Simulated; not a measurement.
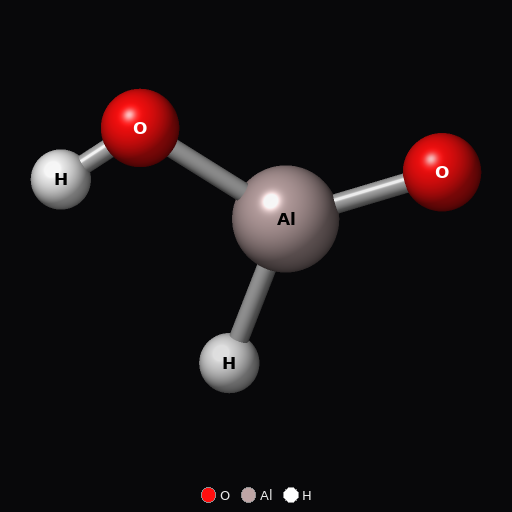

The species has charge −1 and is a spin singlet. Computed geometry: PBE0-D4/def2-TZVPD optimisation. No frequency run is at hand to confirm it as a minimum. Properties computed with RHF-CCSD(T), frozen core/def2-TZVPPD.

Predict the main results.

The species is AlH2O2(-) (`[O-][AlH][OH]`).
- T1 diagnostic: 0.020

Run time: a run of the CCSD(T)/def2-TZVPPD calculation behind this (5 atoms in its input) needed 33 s of wall time on 2 threads of Intel Xeon at 2.5 GHz. The host was shared, so the time is rough. The program was a development build.
